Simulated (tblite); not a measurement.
**C₂H₆Al: geometry relaxation (part 1 of 3)**

- system: C₂H₆Al, multiplicity 2, SMILES [CH3][Al][CH3]
- method: GFN2-xTB geometry optimisation, gas phase (tblite 0.8.0)

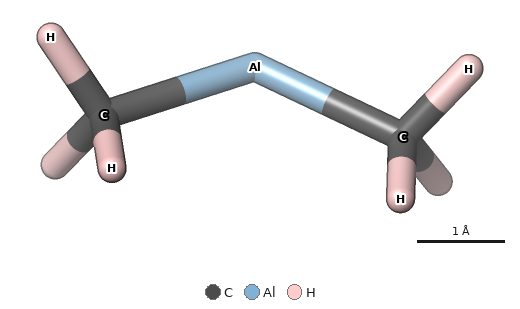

*The starting structure (stick view, seen at an oblique angle). Sticks mark near contacts.*

Bond lengths as drawn: Al–C 1.94 to 1.97 Å and C–H 1.10 to 1.13 Å.

**The input**
```
{"job": {"kind": "relax", "xc": "GFN2-xTB", "basis": "xTB"}, "charge": 0, "multiplicity": 2}
C     -1.586300    -0.462100     0.566100
Al    -0.085200     0.586400    -0.071400
C      1.688000    -0.118400    -0.562300
H     -1.801200    -0.235600     1.617300
H     -1.457700    -1.545700     0.473200
H     -2.530700    -0.177500     0.018800
H      2.050700     0.399300    -1.479800
H      2.418800     0.091500     0.238700
H      1.670900    -1.203500    -0.751500
```

The first line tells a small driver script what to run in tblite; the rest is the geometry in Å.

Hardware: 1 CPU thread, shared host.

Launch command:
```bash
OMP_NUM_THREADS=1 python <driver script> task.json out
```

**Output**
```
step      E/eV     max force
  0    -225.95464    1.385
  1    -225.99758    0.601
  2    -226.01364    0.345
  3    -226.02287    0.323
  4    -226.03470    0.265
  5    -226.03844    0.182
  6    -226.04079    0.146
  7    -226.04276    0.164
  8    -226.04498    0.215
  9    -226.04732    0.184
 10    -226.04952    0.135
 11    -226.05102    0.111
 12    -226.05164    0.048
 13    -226.05178    0.030
 14    -226.05182    0.022
 15    -226.05185    0.013
 16    -226.05187    0.014
 17    -226.05189    0.020
 18    -226.05192    0.026
 19    -226.05197    0.028
 20    -226.05205    0.031
 21    -226.05219    0.038
 22    -226.05239    0.047
 23    -226.05270    0.064
 24    -226.05312    0.089
 25    -226.05353    0.079
 26    -226.05381    0.042
 27    -226.05390    0.025
 28    -226.05394    0.021
 29    -226.05399    0.024
 30    -226.05407    0.035
 31    -226.05415    0.032
 32    -226.05423    0.030
 33    -226.05432    0.034
 34    -226.05446    0.038
 35    -226.05468    0.054
 36    -226.05491    0.051
 37    -226.05506    0.032
 38    -226.05512    0.026
 39    -226.05517    0.032
 40    -226.05528    0.056
 41    -226.05545    0.063
 42    -226.05579    0.044
 43    -226.05605    0.054
 44    -226.05643    0.064
 45    -226.05712    0.115
 46    -226.05823    0.142
 47    -226.05931    0.110
 48    -226.05931    0.076
 49    -226.05830    0.166
 50    -226.06033    0.036
 51    -226.06054    0.035
 52    -226.06089    0.111
 53    -226.06126    0.059
 54    -226.06167    0.034
 55    -226.06231    0.028
 56    -226.06244    0.035
 57    -226.06253    0.029
 58    -226.06262    0.019
 59    -226.06267    0.017
 60    -226.06268    0.010
 61    -226.06269    0.008
```

**Trajectory as extended XYZ (Å, eV, eV/Å), 62 frames, from step=0 to step=61**
```
9
Properties=species:S:1:pos:R:3:forces:R:3 step=0 energy=-225.95464
C    -1.5863   -0.4621    0.5661   -1.3790  -0.1280  -0.0210
Al   -0.0852    0.5864   -0.0714    0.2420   0.8700  -0.2420
C     1.6880   -0.1184   -0.5623    0.5000   0.0920  -0.2730
H    -1.8012   -0.2356    1.6173   -0.0130  -0.1450   0.0740
H    -1.4577   -1.5457    0.4732   -0.1420  -0.0110   0.0400
H    -2.5307   -0.1775    0.0188    0.6120  -0.3380   0.3250
H     2.0507    0.3993   -1.4798   -0.0060  -0.3770   0.3950
H     2.4188    0.0915    0.2387   -0.0330  -0.1890  -0.2850
H     1.6709   -1.2035   -0.7515    0.2190   0.2270  -0.0130
9
Properties=species:S:1:pos:R:3:forces:R:3 step=1 energy=-225.99758
C    -1.6060   -0.4639    0.5658   -0.4360  -0.0780   0.0780
Al   -0.0817    0.5989   -0.0748    0.0360   0.5870  -0.1250
C     1.6951   -0.1171   -0.5662    0.1800   0.0040  -0.0670
H    -1.8014   -0.2376    1.6183   -0.0710  -0.1240   0.1170
H    -1.4597   -1.5459    0.4738   -0.1600   0.0140   0.0280
H    -2.5220   -0.1824    0.0235    0.0400  -0.2030   0.0590
H     2.0506    0.3940   -1.4741    0.1290  -0.2140   0.1080
H     2.4183    0.0888    0.2346    0.0840  -0.1430  -0.1690
H     1.6741   -1.2003   -0.7517    0.2000   0.1570  -0.0280
9
Properties=species:S:1:pos:R:3:forces:R:3 step=2 energy=-226.01364
C    -1.6192   -0.4660    0.5676    0.1490   0.0110   0.1250
Al   -0.0804    0.6146   -0.0783   -0.0830   0.3310  -0.0480
C     1.7004   -0.1168   -0.5683   -0.0570   0.0190   0.0570
H    -1.8031   -0.2409    1.6212   -0.1080  -0.1070   0.1250
H    -1.4638   -1.5455    0.4746   -0.1450  -0.0010   0.0190
H    -2.5198   -0.1879    0.0255   -0.2940  -0.1050  -0.0910
H     2.0537    0.3881   -1.4708    0.2080  -0.0900  -0.0860
H     2.4202    0.0851    0.2300    0.1700  -0.0970  -0.0610
H     1.6793   -1.1961   -0.7524    0.1600   0.0400  -0.0410
9
Properties=species:S:1:pos:R:3:forces:R:3 step=3 energy=-226.02287
C    -1.6241   -0.4668    0.5707    0.2690   0.0940   0.0610
Al   -0.0810    0.6287   -0.0811   -0.1240   0.1560  -0.0100
C     1.7023   -0.1161   -0.5686   -0.1280   0.0520   0.0750
H    -1.8059   -0.2445    1.6249   -0.1220  -0.0940   0.1150
H    -1.4685   -1.5455    0.4753   -0.1110  -0.0060   0.0170
H    -2.5235   -0.1927    0.0252   -0.3040  -0.0800  -0.0740
H     2.0589    0.3834   -1.4704    0.2170  -0.0370  -0.1380
H     2.4242    0.0814    0.2265    0.1900  -0.0650  -0.0070
H     1.6848   -1.1933   -0.7535    0.1120  -0.0210  -0.0390
9
Properties=species:S:1:pos:R:3:forces:R:3 step=4 energy=-226.03470
C    -1.6280   -0.4654    0.5757    0.2100   0.1550  -0.0430
Al   -0.0844    0.6537   -0.0856   -0.1290  -0.1010   0.0290
C     1.7029   -0.1133   -0.5679   -0.0970   0.0830   0.0350
H    -1.8130   -0.2522    1.6331   -0.1180  -0.0680   0.0380
H    -1.4779   -1.5456    0.4769   -0.0340   0.0400   0.0130
H    -2.5340   -0.2024    0.0243   -0.1630  -0.0560   0.0350
H     2.0715    0.3750   -1.4723    0.1710   0.0100  -0.1210
H     2.4345    0.0743    0.2209    0.1490  -0.0160   0.0300
H     1.6956   -1.1896   -0.7559    0.0120  -0.0490  -0.0170
9
Properties=species:S:1:pos:R:3:forces:R:3 step=5 energy=-226.03844
C    -1.6273   -0.4624    0.5768    0.0690   0.1080  -0.0420
Al   -0.0877    0.6620   -0.0870   -0.0850  -0.1590   0.0250
C     1.7021   -0.1108   -0.5673   -0.0010   0.0620  -0.0080
H    -1.8177   -0.2564    1.6367   -0.0970  -0.0510  -0.0200
H    -1.4820   -1.5448    0.4777    0.0070   0.0800   0.0070
H    -2.5400   -0.2073    0.0249   -0.0650  -0.0430   0.0870
H     2.0791    0.3717   -1.4746    0.1200   0.0070  -0.0590
H     2.4408    0.0712    0.2191    0.0860  -0.0010   0.0080
H     1.7000   -1.1888   -0.7571   -0.0340  -0.0050   0.0030
9
Properties=species:S:1:pos:R:3:forces:R:3 step=6 energy=-226.04079
C    -1.6259   -0.4588    0.5768   -0.0680   0.0360  -0.0080
Al   -0.0910    0.6633   -0.0873   -0.0170  -0.1450   0.0020
C     1.7020   -0.1083   -0.5673    0.0820   0.0320  -0.0380
H    -1.8221   -0.2596    1.6381   -0.0720  -0.0320  -0.0460
H    -1.4841   -1.5426    0.4783    0.0360   0.0920  -0.0020
H    -2.5444   -0.2107    0.0271   -0.0100  -0.0260   0.0990
H     2.0855    0.3700   -1.4769    0.0750  -0.0040  -0.0040
H     2.4457    0.0695    0.2181    0.0300   0.0050  -0.0200
H     1.7016   -1.1882   -0.7576   -0.0560   0.0420   0.0160
9
Properties=species:S:1:pos:R:3:forces:R:3 step=7 energy=-226.04276
C    -1.6256   -0.4554    0.5766   -0.1590  -0.0260   0.0300
Al   -0.0939    0.6606   -0.0874    0.0530  -0.0990  -0.0260
C     1.7034   -0.1058   -0.5680    0.1220   0.0090  -0.0490
H    -1.8269   -0.2626    1.6382   -0.0510  -0.0100  -0.0330
H    -1.4848   -1.5391    0.4787    0.0560   0.0670  -0.0130
H    -2.5483   -0.2136    0.0306    0.0010  -0.0060   0.0780
H     2.0919    0.3689   -1.4789    0.0450  -0.0100   0.0290
H     2.4500    0.0685    0.2171   -0.0040   0.0080  -0.0350
H     1.7014   -1.1870   -0.7577   -0.0620   0.0670   0.0200
9
Properties=species:S:1:pos:R:3:forces:R:3 step=8 energy=-226.04498
C    -1.6278   -0.4518    0.5770   -0.1950  -0.0690   0.0600
Al   -0.0962    0.6554   -0.0880    0.1140  -0.0400  -0.0520
C     1.7070   -0.1027   -0.5695    0.1200  -0.0060  -0.0440
H    -1.8335   -0.2662    1.6378   -0.0310   0.0160   0.0140
H    -1.4843   -1.5339    0.4788    0.0700   0.0100  -0.0260
H    -2.5533   -0.2170    0.0359   -0.0270   0.0200   0.0290
H     2.1003    0.3676   -1.4809    0.0240  -0.0080   0.0360
H     2.4551    0.0675    0.2155   -0.0190   0.0120  -0.0330
H     1.7000   -1.1845   -0.7574   -0.0570   0.0640   0.0160
9
Properties=species:S:1:pos:R:3:forces:R:3 step=9 energy=-226.04732
C    -1.6332   -0.4487    0.5786   -0.1540  -0.0750   0.0660
Al   -0.0968    0.6492   -0.0897    0.1330   0.0050  -0.0610
C     1.7128   -0.0992   -0.5718    0.0800  -0.0110  -0.0250
H    -1.8418   -0.2700    1.6382   -0.0170   0.0380   0.0740
H    -1.4828   -1.5282    0.4784    0.0720  -0.0550  -0.0350
H    -2.5601   -0.2205    0.0421   -0.0740   0.0420  -0.0300
H     2.1105    0.3660   -1.4829    0.0150   0.0040   0.0180
H     2.4610    0.0666    0.2131   -0.0110   0.0170  -0.0130
H     1.6975   -1.1808   -0.7569   -0.0430   0.0340   0.0050
9
Properties=species:S:1:pos:R:3:forces:R:3 step=10 energy=-226.04952
C    -1.6412   -0.4467    0.5814   -0.0650  -0.0490   0.0480
Al   -0.0953    0.6434   -0.0926    0.0950   0.0220  -0.0470
C     1.7200   -0.0956   -0.5745    0.0230  -0.0080  -0.0020
H    -1.8509   -0.2733    1.6404   -0.0070   0.0460   0.1110
H    -1.4800   -1.5235    0.4774    0.0560  -0.0900  -0.0350
H    -2.5689   -0.2235    0.0479   -0.1040   0.0490  -0.0700
H     2.1218    0.3643   -1.4848    0.0160   0.0190  -0.0140
H     2.4672    0.0658    0.2105    0.0090   0.0210   0.0170
H     1.6945   -1.1764   -0.7564   -0.0240  -0.0100  -0.0080
9
Properties=species:S:1:pos:R:3:forces:R:3 step=11 energy=-226.05102
C    -1.6486   -0.4460    0.5843    0.0050  -0.0170   0.0210
Al   -0.0925    0.6397   -0.0956    0.0250   0.0140  -0.0200
C     1.7259   -0.0930   -0.5767   -0.0120  -0.0030   0.0100
H    -1.8578   -0.2751    1.6441    0.0020   0.0360   0.0930
H    -1.4771   -1.5216    0.4760    0.0270  -0.0720  -0.0240
H    -2.5774   -0.2250    0.0510   -0.0820   0.0360  -0.0650
H     2.1307    0.3633   -1.4865    0.0170   0.0250  -0.0320
H     2.4722    0.0656    0.2088    0.0230   0.0190   0.0340
H     1.6919   -1.1734   -0.7562   -0.0060  -0.0370  -0.0160
9
Properties=species:S:1:pos:R:3:forces:R:3 step=12 energy=-226.05164
C    -1.6521   -0.4462    0.5859    0.0180   0.0010   0.0050
Al   -0.0908    0.6387   -0.0973   -0.0230   0.0000  -0.0010
C     1.7284   -0.0921   -0.5775   -0.0110  -0.0020   0.0080
H    -1.8604   -0.2751    1.6473    0.0070   0.0180   0.0430
H    -1.4753   -1.5222    0.4750    0.0030  -0.0300  -0.0110
H    -2.5820   -0.2249    0.0510   -0.0320   0.0150  -0.0320
H     2.1344    0.3632   -1.4876    0.0130   0.0170  -0.0240
H     2.4744    0.0658    0.2087    0.0190   0.0120   0.0270
H     1.6908   -1.1727   -0.7565    0.0050  -0.0320  -0.0160
9
Properties=species:S:1:pos:R:3:forces:R:3 step=13 energy=-226.05178
C    -1.6524   -0.4466    0.5863    0.0030   0.0030   0.0030
Al   -0.0907    0.6389   -0.0976   -0.0290  -0.0080   0.0020
C     1.7284   -0.0923   -0.5774    0.0020  -0.0030   0.0020
H    -1.8602   -0.2744    1.6487    0.0080   0.0080   0.0110
H    -1.4750   -1.5232    0.4746   -0.0070  -0.0040  -0.0040
H    -2.5828   -0.2243    0.0501   -0.0020   0.0030  -0.0080
H     2.1345    0.3637   -1.4880    0.0080   0.0080  -0.0080
H     2.4746    0.0662    0.2092    0.0090   0.0070   0.0130
H     1.6907   -1.1733   -0.7568    0.0080  -0.0150  -0.0120
9
Properties=species:S:1:pos:R:3:forces:R:3 step=14 energy=-226.05182
C    -1.6522   -0.4468    0.5864   -0.0070   0.0000   0.0040
Al   -0.0912    0.6389   -0.0975   -0.0200  -0.0090  -0.0010
C     1.7283   -0.0925   -0.5773    0.0070  -0.0030  -0.0010
H    -1.8596   -0.2740    1.6490    0.0070   0.0040   0.0000
H    -1.4751   -1.5237    0.4745   -0.0090   0.0050  -0.0010
H    -2.5827   -0.2240    0.0496    0.0070   0.0000   0.0010
H     2.1343    0.3640   -1.4881    0.0050   0.0030   0.0020
H     2.4746    0.0664    0.2097    0.0010   0.0030   0.0040
H     1.6909   -1.1738   -0.7571    0.0090  -0.0030  -0.0090
9
Properties=species:S:1:pos:R:3:forces:R:3 step=15 energy=-226.05185
C    -1.6523   -0.4468    0.5865   -0.0100  -0.0030   0.0040
Al   -0.0918    0.6387   -0.0975   -0.0080  -0.0090  -0.0050
C     1.7284   -0.0927   -0.5773    0.0060  -0.0020  -0.0020
H    -1.8593   -0.2737    1.6492    0.0050   0.0020  -0.0030
H    -1.4753   -1.5238    0.4744   -0.0090   0.0060   0.0010
H    -2.5825   -0.2238    0.0493    0.0070   0.0000   0.0050
H     2.1343    0.3642   -1.4882    0.0020   0.0000   0.0080
H     2.4746    0.0666    0.2100   -0.0040   0.0010  -0.0010
H     1.6912   -1.1742   -0.7574    0.0100   0.0040  -0.0060
9
Properties=species:S:1:pos:R:3:forces:R:3 step=16 energy=-226.05187
C    -1.6526   -0.4468    0.5867   -0.0080  -0.0030   0.0030
Al   -0.0926    0.6382   -0.0977    0.0050  -0.0080  -0.0090
C     1.7287   -0.0928   -0.5773    0.0020  -0.0010  -0.0010
H    -1.8591   -0.2735    1.6495    0.0020   0.0010  -0.0020
H    -1.4756   -1.5236    0.4744   -0.0090   0.0030   0.0030
H    -2.5826   -0.2238    0.0494    0.0030   0.0010   0.0060
H     2.1347    0.3644   -1.4882    0.0010   0.0000   0.0100
H     2.4748    0.0668    0.2102   -0.0070  -0.0010  -0.0040
H     1.6916   -1.1743   -0.7579    0.0110   0.0080  -0.0040
9
Properties=species:S:1:pos:R:3:forces:R:3 step=17 energy=-226.05189
C    -1.6532   -0.4469    0.5871   -0.0010  -0.0010   0.0010
Al   -0.0932    0.6375   -0.0980    0.0140  -0.0070  -0.0120
C     1.7291   -0.0928   -0.5774   -0.0040   0.0010   0.0000
H    -1.8591   -0.2733    1.6498   -0.0010   0.0000   0.0000
H    -1.4761   -1.5234    0.4743   -0.0090  -0.0020   0.0040
H    -2.5828   -0.2237    0.0495   -0.0040   0.0030   0.0050
H     2.1353    0.3645   -1.4880    0.0000   0.0010   0.0090
H     2.4750    0.0669    0.2103   -0.0080  -0.0020  -0.0040
H     1.6922   -1.1743   -0.7584    0.0120   0.0080  -0.0030
9
Properties=species:S:1:pos:R:3:forces:R:3 step=18 energy=-226.05192
C    -1.6540   -0.4469    0.5876    0.0080   0.0020  -0.0030
Al   -0.0939    0.6363   -0.0988    0.0210  -0.0050  -0.0140
C     1.7296   -0.0928   -0.5776   -0.0100   0.0030   0.0010
H    -1.8590   -0.2731    1.6502   -0.0040  -0.0010   0.0030
H    -1.4770   -1.5232    0.4744   -0.0090  -0.0090   0.0060
H    -2.5831   -0.2236    0.0499   -0.0110   0.0050   0.0040
H     2.1362    0.3648   -1.4877    0.0000   0.0050   0.0050
H     2.4751    0.0671    0.2104   -0.0070  -0.0030  -0.0010
H     1.6934   -1.1741   -0.7592    0.0120   0.0040  -0.0020
9
Properties=species:S:1:pos:R:3:forces:R:3 step=19 energy=-226.05197
C    -1.6551   -0.4470    0.5883    0.0190   0.0050  -0.0080
Al   -0.0947    0.6342   -0.1005    0.0240  -0.0020  -0.0150
C     1.7303   -0.0928   -0.5778   -0.0130   0.0030   0.0020
H    -1.8587   -0.2725    1.6510   -0.0080  -0.0020   0.0040
H    -1.4788   -1.5231    0.4746   -0.0080  -0.0170   0.0100
H    -2.5838   -0.2232    0.0505   -0.0190   0.0080   0.0050
H     2.1376    0.3655   -1.4869    0.0000   0.0110  -0.0020
H     2.4750    0.0673    0.2107   -0.0050  -0.0040   0.0050
H     1.6956   -1.1738   -0.7607    0.0110  -0.0030   0.0000
9
Properties=species:S:1:pos:R:3:forces:R:3 step=20 energy=-226.05205
C    -1.6567   -0.4471    0.5894    0.0270   0.0070  -0.0140
Al   -0.0956    0.6306   -0.1035    0.0210   0.0040  -0.0150
C     1.7311   -0.0930   -0.5780   -0.0100   0.0020  -0.0010
H    -1.8581   -0.2716    1.6523   -0.0120  -0.0040   0.0020
H    -1.4821   -1.5233    0.4752   -0.0080  -0.0240   0.0140
H    -2.5849   -0.2223    0.0515   -0.0250   0.0120   0.0090
H     2.1394    0.3669   -1.4856    0.0000   0.0200  -0.0130
H     2.4744    0.0677    0.2112   -0.0020  -0.0040   0.0140
H     1.6998   -1.1734   -0.7633    0.0080  -0.0140   0.0030
```

A run of the GFN2-xTB geometry optimisation behind this (9 atoms in its input) took 0.31 s of wall time on one thread of Arm Neoverse N1. The machine was shared, so the time is rough.
